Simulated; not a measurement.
**Run report: AlNH$_{4}$O, molecular dynamics (part 1 of 3)**

AlNH$_{4}$O, computed with RKS PBE-D4/def2-SVP.

It belongs to a series of runs on one base structure; here: dynamics from the highest image of the converged band.

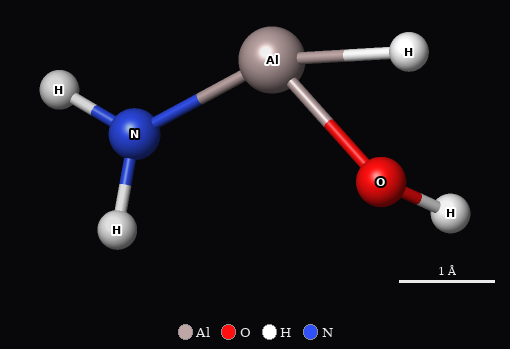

*The starting structure (ball-and-stick view, seen at a tilt). Sticks mark near contacts.*

Bond lengths as drawn: Al–H 1.70 Å, Al–N 1.79 Å, Al–O 1.91 Å, H–N 1.02 to 1.03 Å and H–O 0.98 Å.

## Input file
```yaml
crystal:
  periodic: [false, false, false]
  atoms:
    - { symbol: Al, position_ang: [0.135023, -0.58229, -0.352144] }
    - { symbol: O, position_ang: [0.745264, 0.546878, 1.055645] }
    - { symbol: H, position_ang: [0.604742, 0.201791, 1.964694] }
    - { symbol: H, position_ang: [1.597141, -0.421914, 0.501951] }
    - { symbol: "N", position_ang: [-1.520689, -0.134807, -0.872014] }
    - { symbol: H, position_ang: [-2.057611, -0.551482, -1.636851] }
    - { symbol: H, position_ang: [-2.032867, 0.660425, -0.47388] }
basis:
  gaussian: { orbitals: def2-SVP }
hamiltonian:
  xc: pbe
  dispersion: d4
md:
  timestep: 0.5
  n_steps: 200
  ensemble: nve
  temperature: 300.0
  initial_velocities: maxwell_boltzmann
  seed: 9167
```

Run on 1 thread of Intel Xeon @ 2.50GHz (Skylake/Cascade Lake), 64 GiB of memory available, shared host.

Command:
```bash
dft run input.yaml --threads 1 --pin off --max-ram 2048MiB --backend cpu --events-out ev --progress --plain --runs-dir out
```

## The program's output
```
Engine: dft, x86_64-unknown-linux-gnu
Functional definition: PBE
  parameter kappa = 0.804
  parameter beta = 0.06672455060314922
  exchange = pbe_x(kappa = kappa, mu = beta*pi^2/3)
  correlation = pbe_c(beta = beta)
740 factors; their error is unknown
mean field evaluation 1: about -10170.6619 eV, gradient 8.6e1 eV
mean field evaluation 2: about -10073.8430 eV, gradient 2.0e2 eV
mean field evaluation 4: about -10182.6121 eV, gradient 3.9e1 eV
mean field evaluation 8: about -10185.8858 eV, gradient 2.2e-1 eV
mean field evaluation 16: about -10185.8525 eV, gradient 2.0e-4 eV
mean field -10185.85246199 eV, -374.3231737595 hartree, gradient 4.5e-5 eV, S^2 0.000000; 0 other end points of the search recorded, 0 dependent functions left out
the calculation of the forces begins
reference -10185.85249949 eV, -374.3231751376 hartree; 16, 16 occupied and 50, 50 virtual orbitals, 740 factors
md step     0: t =     0.00 fs  T =   300.0 K  F+E_penalty+E_count = -10185.93856731 eV  E_kin = 0.193890 eV  conserved = -10185.74467731 eV  (26 SCF iters)
these checks for a lower state are left out or cut short: starts, cluster_reference, orbital_swaps, neighbouring_geometries, increment
740 factors; their error is unknown
mean field -10185.84878851 eV, -374.3230387614 hartree, gradient 1.6e-5 eV, S^2 0.000000; 0 other end points of the search recorded, 0 dependent functions left out
the calculation of the forces begins
reference -10185.84882603 eV, -374.3230401403 hartree; 16, 16 occupied and 50, 50 virtual orbitals, 740 factors
md step     1: t =     0.50 fs  T =   294.4 K  F+E_penalty+E_count = -10185.93485785 eV  E_kin = 0.190261 eV  conserved = -10185.74459684 eV  (30 SCF iters)
[... from here on the SCF iterations and repeated set-up lines of each step are left out, up to the last step ...]
md step     2: t =     1.00 fs  T =   280.0 K  F+E_penalty+E_count = -10185.92528740 eV  E_kin = 0.180937 eV  conserved = -10185.74435018 eV  (29 SCF iters)
md step     3: t =     1.50 fs  T =   262.5 K  F+E_penalty+E_count = -10185.91370136 eV  E_kin = 0.169642 eV  conserved = -10185.74405935 eV  (30 SCF iters)
md step     4: t =     2.00 fs  T =   248.6 K  F+E_penalty+E_count = -10185.90457516 eV  E_kin = 0.160680 eV  conserved = -10185.74389506 eV  (30 SCF iters)
md step     5: t =     2.50 fs  T =   242.1 K  F+E_penalty+E_count = -10185.90045911 eV  E_kin = 0.156501 eV  conserved = -10185.74395791 eV  (29 SCF iters)
md step     6: t =     3.00 fs  T =   241.8 K  F+E_penalty+E_count = -10185.90048545 eV  E_kin = 0.156287 eV  conserved = -10185.74419891 eV  (29 SCF iters)
md step     7: t =     3.50 fs  T =   242.3 K  F+E_penalty+E_count = -10185.90107274 eV  E_kin = 0.156611 eV  conserved = -10185.74446131 eV  (29 SCF iters)
md step     8: t =     4.00 fs  T =   237.7 K  F+E_penalty+E_count = -10185.89824202 eV  E_kin = 0.153644 eV  conserved = -10185.74459799 eV  (29 SCF iters)
md step     9: t =     4.50 fs  T =   224.8 K  F+E_penalty+E_count = -10185.88985560 eV  E_kin = 0.145302 eV  conserved = -10185.74455355 eV  (28 SCF iters)
md step    10: t =     5.00 fs  T =   204.5 K  F+E_penalty+E_count = -10185.87653225 eV  E_kin = 0.132168 eV  conserved = -10185.74436460 eV  (28 SCF iters)
md step    11: t =     5.50 fs  T =   181.1 K  F+E_penalty+E_count = -10185.86115805 eV  E_kin = 0.117044 eV  conserved = -10185.74411369 eV  (29 SCF iters)
md step    12: t =     6.00 fs  T =   160.5 K  F+E_penalty+E_count = -10185.84764415 eV  E_kin = 0.103760 eV  conserved = -10185.74388373 eV  (29 SCF iters)
md step    13: t =     6.50 fs  T =   148.4 K  F+E_penalty+E_count = -10185.83962296 eV  E_kin = 0.095889 eV  conserved = -10185.74373424 eV  (29 SCF iters)
md step    14: t =     7.00 fs  T =   148.2 K  F+E_penalty+E_count = -10185.83948529 eV  E_kin = 0.095792 eV  conserved = -10185.74369369 eV  (30 SCF iters)
md step    15: t =     7.50 fs  T =   161.1 K  F+E_penalty+E_count = -10185.84790925 eV  E_kin = 0.104149 eV  conserved = -10185.74376002 eV  (29 SCF iters)
md step    16: t =     8.00 fs  T =   185.7 K  F+E_penalty+E_count = -10185.86390300 eV  E_kin = 0.120003 eV  conserved = -10185.74389971 eV  (30 SCF iters)
md step    17: t =     8.50 fs  T =   218.6 K  F+E_penalty+E_count = -10185.88535475 eV  E_kin = 0.141303 eV  conserved = -10185.74405176 eV  (29 SCF iters)
md step    18: t =     9.00 fs  T =   256.7 K  F+E_penalty+E_count = -10185.91001877 eV  E_kin = 0.165879 eV  conserved = -10185.74414009 eV  (29 SCF iters)
md step    19: t =     9.50 fs  T =   298.0 K  F+E_penalty+E_count = -10185.93671332 eV  E_kin = 0.192610 eV  conserved = -10185.74410344 eV  (30 SCF iters)
md step    20: t =    10.00 fs  T =   344.0 K  F+E_penalty+E_count = -10185.96624269 eV  E_kin = 0.222301 eV  conserved = -10185.74394198 eV  (29 SCF iters)
md step    21: t =    10.50 fs  T =   398.6 K  F+E_penalty+E_count = -10186.00135342 eV  E_kin = 0.257602 eV  conserved = -10185.74375158 eV  (28 SCF iters)
md step    22: t =    11.00 fs  T =   466.6 K  F+E_penalty+E_count = -10186.04525965 eV  E_kin = 0.301557 eV  conserved = -10185.74370271 eV  (29 SCF iters)
md step    23: t =    11.50 fs  T =   549.6 K  F+E_penalty+E_count = -10186.09912633 eV  E_kin = 0.355182 eV  conserved = -10185.74394476 eV  (29 SCF iters, 3 dispersion substeps)
md step    24: t =    12.00 fs  T =   642.8 K  F+E_penalty+E_count = -10186.15994252 eV  E_kin = 0.415456 eV  conserved = -10185.74448639 eV  (29 SCF iters, 3 dispersion substeps)
md step    25: t =    12.50 fs  T =   735.4 K  F+E_penalty+E_count = -10186.22045412 eV  E_kin = 0.475301 eV  conserved = -10185.74515295 eV  (29 SCF iters, 3 dispersion substeps)
md step    26: t =    13.00 fs  T =   814.0 K  F+E_penalty+E_count = -10186.27176054 eV  E_kin = 0.526115 eV  conserved = -10185.74564581 eV  (29 SCF iters, 3 dispersion substeps)
md step    27: t =    13.50 fs  T =   869.5 K  F+E_penalty+E_count = -10186.30763559 eV  E_kin = 0.561952 eV  conserved = -10185.74568335 eV  (27 SCF iters, 3 dispersion substeps)
md step    28: t =    14.00 fs  T =   902.5 K  F+E_penalty+E_count = -10186.32845156 eV  E_kin = 0.583262 eV  conserved = -10185.74518945 eV  (29 SCF iters, 3 dispersion substeps)
md step    29: t =    14.50 fs  T =   924.6 K  F+E_penalty+E_count = -10186.34202085 eV  E_kin = 0.597580 eV  conserved = -10185.74444062 eV  (29 SCF iters, 3 dispersion substeps)
md step    30: t =    15.00 fs  T =   952.4 K  F+E_penalty+E_count = -10186.35947858 eV  E_kin = 0.615514 eV  conserved = -10185.74396411 eV  (28 SCF iters, 3 dispersion substeps)
md step    31: t =    15.50 fs  T =   996.0 K  F+E_penalty+E_count = -10186.38783678 eV  E_kin = 0.643711 eV  conserved = -10185.74412582 eV  (29 SCF iters, 3 dispersion substeps)
md step    32: t =    16.00 fs  T =  1052.3 K  F+E_penalty+E_count = -10186.42490734 eV  E_kin = 0.680108 eV  conserved = -10185.74479968 eV  (29 SCF iters, 3 dispersion substeps)
md step    33: t =    16.50 fs  T =  1107.1 K  F+E_penalty+E_count = -10186.46104663 eV  E_kin = 0.715517 eV  conserved = -10185.74552956 eV  (29 SCF iters, 3 dispersion substeps)
md step    34: t =    17.00 fs  T =  1144.4 K  F+E_penalty+E_count = -10186.48557595 eV  E_kin = 0.739622 eV  conserved = -10185.74595434 eV  (29 SCF iters, 3 dispersion substeps)
md step    35: t =    17.50 fs  T =  1154.4 K  F+E_penalty+E_count = -10186.49208456 eV  E_kin = 0.746085 eV  conserved = -10185.74599934 eV  (28 SCF iters, 3 dispersion substeps)
md step    36: t =    18.00 fs  T =  1135.8 K  F+E_penalty+E_count = -10186.47980469 eV  E_kin = 0.734045 eV  conserved = -10185.74576018 eV  (29 SCF iters, 3 dispersion substeps)
md step    37: t =    18.50 fs  T =  1094.2 K  F+E_penalty+E_count = -10186.45249012 eV  E_kin = 0.707159 eV  conserved = -10185.74533087 eV  (29 SCF iters, 3 dispersion substeps)
md step    38: t =    19.00 fs  T =  1040.4 K  F+E_penalty+E_count = -10186.41713455 eV  E_kin = 0.672388 eV  conserved = -10185.74474665 eV  (27 SCF iters, 3 dispersion substeps)
md step    39: t =    19.50 fs  T =   989.1 K  F+E_penalty+E_count = -10186.38331641 eV  E_kin = 0.639267 eV  conserved = -10185.74404983 eV  (30 SCF iters, 3 dispersion substeps)
md step    40: t =    20.00 fs  T =   957.6 K  F+E_penalty+E_count = -10186.36227661 eV  E_kin = 0.618886 eV  conserved = -10185.74339063 eV  (30 SCF iters, 3 dispersion substeps)
md step    41: t =    20.50 fs  T =   961.4 K  F+E_penalty+E_count = -10186.36439457 eV  E_kin = 0.621355 eV  conserved = -10185.74303960 eV  (29 SCF iters, 3 dispersion substeps)
md step    42: t =    21.00 fs  T =  1008.5 K  F+E_penalty+E_count = -10186.39501838 eV  E_kin = 0.651766 eV  conserved = -10185.74325235 eV  (27 SCF iters, 3 dispersion substeps)
md step    43: t =    21.50 fs  T =  1093.3 K  F+E_penalty+E_count = -10186.45067730 eV  E_kin = 0.706593 eV  conserved = -10185.74408383 eV  (27 SCF iters, 3 dispersion substeps)
md step    44: t =    22.00 fs  T =  1196.1 K  F+E_penalty+E_count = -10186.51835956 eV  E_kin = 0.773041 eV  conserved = -10185.74531884 eV  (29 SCF iters, 3 dispersion substeps)
md step    45: t =    22.50 fs  T =  1287.9 K  F+E_penalty+E_count = -10186.57890934 eV  E_kin = 0.832377 eV  conserved = -10185.74653234 eV  (29 SCF iters, 3 dispersion substeps)
md step    46: t =    23.00 fs  T =  1340.7 K  F+E_penalty+E_count = -10186.61368479 eV  E_kin = 0.866506 eV  conserved = -10185.74717889 eV  (29 SCF iters, 3 dispersion substeps)
md step    47: t =    23.50 fs  T =  1340.2 K  F+E_penalty+E_count = -10186.61292635 eV  E_kin = 0.866168 eV  conserved = -10185.74675798 eV  (29 SCF iters, 3 dispersion substeps)
md step    48: t =    24.00 fs  T =  1296.1 K  F+E_penalty+E_count = -10186.58291280 eV  E_kin = 0.837664 eV  conserved = -10185.74524871 eV  (29 SCF iters, 3 dispersion substeps)
md step    49: t =    24.50 fs  T =  1241.0 K  F+E_penalty+E_count = -10186.54558290 eV  E_kin = 0.802032 eV  conserved = -10185.74355053 eV  (27 SCF iters, 3 dispersion substeps)
md step    50: t =    25.00 fs  T =  1210.3 K  F+E_penalty+E_count = -10186.52525195 eV  E_kin = 0.782241 eV  conserved = -10185.74301105 eV  (27 SCF iters, 3 dispersion substeps)
md step    51: t =    25.50 fs  T =  1215.9 K  F+E_penalty+E_count = -10186.52983434 eV  E_kin = 0.785809 eV  conserved = -10185.74402536 eV  (27 SCF iters, 3 dispersion substeps)
md step    52: t =    26.00 fs  T =  1237.3 K  F+E_penalty+E_count = -10186.54529148 eV  E_kin = 0.799696 eV  conserved = -10185.74559524 eV  (27 SCF iters, 3 dispersion substeps)
md step    53: t =    26.50 fs  T =  1241.8 K  F+E_penalty+E_count = -10186.54909749 eV  E_kin = 0.802554 eV  conserved = -10185.74654394 eV  (28 SCF iters, 3 dispersion substeps)
md step    54: t =    27.00 fs  T =  1207.5 K  F+E_penalty+E_count = -10186.52696130 eV  E_kin = 0.780430 eV  conserved = -10185.74653086 eV  (27 SCF iters, 3 dispersion substeps)
md step    55: t =    27.50 fs  T =  1133.7 K  F+E_penalty+E_count = -10186.47856327 eV  E_kin = 0.732691 eV  conserved = -10185.74587265 eV  (28 SCF iters, 3 dispersion substeps)
md step    56: t =    28.00 fs  T =  1034.6 K  F+E_penalty+E_count = -10186.41366306 eV  E_kin = 0.668685 eV  conserved = -10185.74497775 eV  (29 SCF iters, 3 dispersion substeps)
md step    57: t =    28.50 fs  T =   931.6 K  F+E_penalty+E_count = -10186.34616510 eV  E_kin = 0.602065 eV  conserved = -10185.74410015 eV  (28 SCF iters, 3 dispersion substeps)
md step    58: t =    29.00 fs  T =   845.8 K  F+E_penalty+E_count = -10186.29001493 eV  E_kin = 0.546632 eV  conserved = -10185.74338301 eV  (28 SCF iters, 3 dispersion substeps)
md step    59: t =    29.50 fs  T =   794.8 K  F+E_penalty+E_count = -10186.25665688 eV  E_kin = 0.513702 eV  conserved = -10185.74295505 eV  (29 SCF iters, 3 dispersion substeps)
md step    60: t =    30.00 fs  T =   788.9 K  F+E_penalty+E_count = -10186.25284080 eV  E_kin = 0.509898 eV  conserved = -10185.74294247 eV  (29 SCF iters, 3 dispersion substeps)
md step    61: t =    30.50 fs  T =   828.2 K  F+E_penalty+E_count = -10186.27865300 eV  E_kin = 0.535245 eV  conserved = -10185.74340818 eV  (28 SCF iters, 3 dispersion substeps)
md step    62: t =    31.00 fs  T =   901.0 K  F+E_penalty+E_count = -10186.32664180 eV  E_kin = 0.582339 eV  conserved = -10185.74430298 eV  (27 SCF iters, 3 dispersion substeps)
md step    63: t =    31.50 fs  T =   986.1 K  F+E_penalty+E_count = -10186.38275979 eV  E_kin = 0.637298 eV  conserved = -10185.74546160 eV  (27 SCF iters, 3 dispersion substeps)
md step    64: t =    32.00 fs  T =  1056.2 K  F+E_penalty+E_count = -10186.42923490 eV  E_kin = 0.682648 eV  conserved = -10185.74658687 eV  (27 SCF iters, 3 dispersion substeps)
md step    65: t =    32.50 fs  T =  1086.8 K  F+E_penalty+E_count = -10186.44957054 eV  E_kin = 0.702370 eV  conserved = -10185.74720078 eV  (27 SCF iters, 3 dispersion substeps)
md step    66: t =    33.00 fs  T =  1066.6 K  F+E_penalty+E_count = -10186.43605224 eV  E_kin = 0.689316 eV  conserved = -10185.74673581 eV  (27 SCF iters, 3 dispersion substeps)
md step    67: t =    33.50 fs  T =  1009.9 K  F+E_penalty+E_count = -10186.39775905 eV  E_kin = 0.652713 eV  conserved = -10185.74504571 eV  (27 SCF iters, 3 dispersion substeps)
md step    68: t =    34.00 fs  T =   956.7 K  F+E_penalty+E_count = -10186.36138894 eV  E_kin = 0.618311 eV  conserved = -10185.74307843 eV  (27 SCF iters, 3 dispersion substeps)
md step    69: t =    34.50 fs  T =   949.9 K  F+E_penalty+E_count = -10186.35638362 eV  E_kin = 0.613897 eV  conserved = -10185.74248616 eV  (27 SCF iters, 3 dispersion substeps)
md step    70: t =    35.00 fs  T =  1001.8 K  F+E_penalty+E_count = -10186.39133811 eV  E_kin = 0.647477 eV  conserved = -10185.74386065 eV  (27 SCF iters, 3 dispersion substeps)
md step    71: t =    35.50 fs  T =  1082.9 K  F+E_penalty+E_count = -10186.44583692 eV  E_kin = 0.699853 eV  conserved = -10185.74598394 eV  (27 SCF iters, 3 dispersion substeps)
md step    72: t =    36.00 fs  T =  1145.2 K  F+E_penalty+E_count = -10186.48749872 eV  E_kin = 0.740172 eV  conserved = -10185.74732626 eV  (27 SCF iters, 3 dispersion substeps)
md step    73: t =    36.50 fs  T =  1155.8 K  F+E_penalty+E_count = -10186.49439957 eV  E_kin = 0.746992 eV  conserved = -10185.74740742 eV  (27 SCF iters, 3 dispersion substeps)
md step    74: t =    37.00 fs  T =  1109.2 K  F+E_penalty+E_count = -10186.46346407 eV  E_kin = 0.716879 eV  conserved = -10185.74658532 eV  (28 SCF iters, 3 dispersion substeps)
md step    75: t =    37.50 fs  T =  1022.5 K  F+E_penalty+E_count = -10186.40617426 eV  E_kin = 0.660816 eV  conserved = -10185.74535789 eV  (27 SCF iters, 3 dispersion substeps)
md step    76: t =    38.00 fs  T =   923.8 K  F+E_penalty+E_count = -10186.34112552 eV  E_kin = 0.597031 eV  conserved = -10185.74409468 eV  (27 SCF iters, 3 dispersion substeps)
md step    77: t =    38.50 fs  T =   842.9 K  F+E_penalty+E_count = -10186.28789021 eV  E_kin = 0.544785 eV  conserved = -10185.74310532 eV  (27 SCF iters, 3 dispersion substeps)
md step    78: t =    39.00 fs  T =   803.2 K  F+E_penalty+E_count = -10186.26181113 eV  E_kin = 0.519131 eV  conserved = -10185.74267982 eV  (27 SCF iters, 3 dispersion substeps)
md step    79: t =    39.50 fs  T =   814.5 K  F+E_penalty+E_count = -10186.26939329 eV  E_kin = 0.526413 eV  conserved = -10185.74298065 eV  (28 SCF iters, 3 dispersion substeps)
md step    80: t =    40.00 fs  T =   869.4 K  F+E_penalty+E_count = -10186.30583755 eV  E_kin = 0.561901 eV  conserved = -10185.74393611 eV  (28 SCF iters, 3 dispersion substeps)
md step    81: t =    40.50 fs  T =   945.3 K  F+E_penalty+E_count = -10186.35622059 eV  E_kin = 0.610951 eV  conserved = -10185.74526930 eV  (27 SCF iters, 3 dispersion substeps)
md step    82: t =    41.00 fs  T =  1011.1 K  F+E_penalty+E_count = -10186.40000542 eV  E_kin = 0.653442 eV  conserved = -10185.74656294 eV  (27 SCF iters, 3 dispersion substeps)
md step    83: t =    41.50 fs  T =  1037.8 K  F+E_penalty+E_count = -10186.41796334 eV  E_kin = 0.670729 eV  conserved = -10185.74723423 eV  (27 SCF iters, 3 dispersion substeps)
md step    84: t =    42.00 fs  T =  1013.1 K  F+E_penalty+E_count = -10186.40141705 eV  E_kin = 0.654795 eV  conserved = -10185.74662253 eV  (27 SCF iters, 3 dispersion substeps)
md step    85: t =    42.50 fs  T =   954.7 K  F+E_penalty+E_count = -10186.36160568 eV  E_kin = 0.617001 eV  conserved = -10185.74460479 eV  (29 SCF iters, 3 dispersion substeps)
md step    86: t =    43.00 fs  T =   909.0 K  F+E_penalty+E_count = -10186.32988785 eV  E_kin = 0.587464 eV  conserved = -10185.74242399 eV  (28 SCF iters, 3 dispersion substeps)
md step    87: t =    43.50 fs  T =   922.9 K  F+E_penalty+E_count = -10186.33854592 eV  E_kin = 0.596472 eV  conserved = -10185.74207437 eV  (27 SCF iters, 3 dispersion substeps)
md step    88: t =    44.00 fs  T =  1003.6 K  F+E_penalty+E_count = -10186.39265470 eV  E_kin = 0.648643 eV  conserved = -10185.74401178 eV  (27 SCF iters, 3 dispersion substeps)
md step    89: t =    44.50 fs  T =  1109.9 K  F+E_penalty+E_count = -10186.46387072 eV  E_kin = 0.717354 eV  conserved = -10185.74651650 eV  (27 SCF iters, 3 dispersion substeps)
```

Run time: the PBE-D4/def2-SVP dynamics run behind this (7 atoms in its input) took 5.3 min on one thread of Intel Xeon Platinum 8259CL (Skylake/Cascade Lake). The machine was shared, and the program was a development build.
